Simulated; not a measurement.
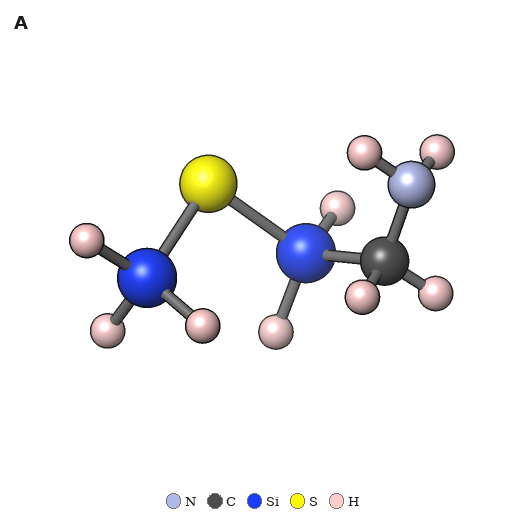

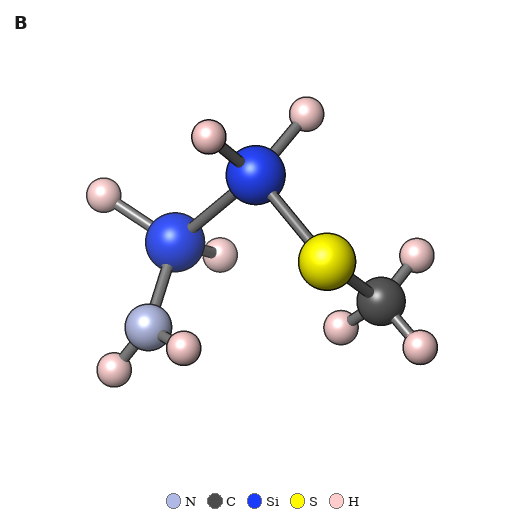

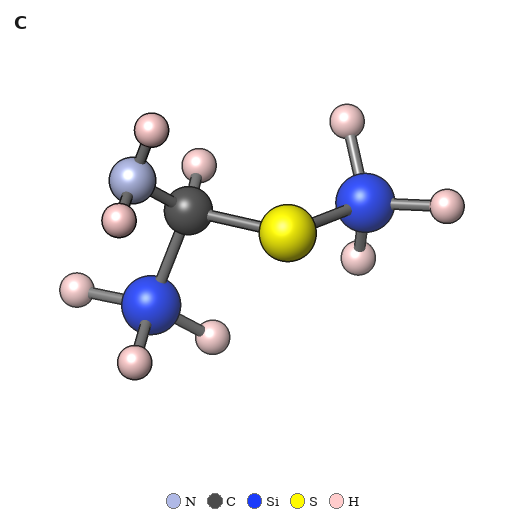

3 stationary structures of one formula. Geometries: PBE0-D4/def2-TZVP. Electronic energies: B2PLYP (frozen core)/def2-TZVPP, without zero-point energy. No frequency run is at hand to confirm each as a minimum. Each is one conformer, not always the lowest.

> How are they related?

They are constitutional isomers of CH9NSSi2: A `NC[SiH2]S[SiH3]`, B `CS[SiH2][SiH2]N`, C `N[C@H]([SiH3])S[SiH3]`.

> Rank them by energy, lowest first.

B is lowest; A lies 0.189 eV above it, C lies 1.253 eV above it.

Time and hardware: 3 timed runs behind this (inputs of 14 atoms) took 2.4 to 4.5 s of wall time each, on one NVIDIA H100 GPU, with 2 threads of AMD EPYC 7R13. The hosts and some GPUs were shared with other jobs. The program was a development build.
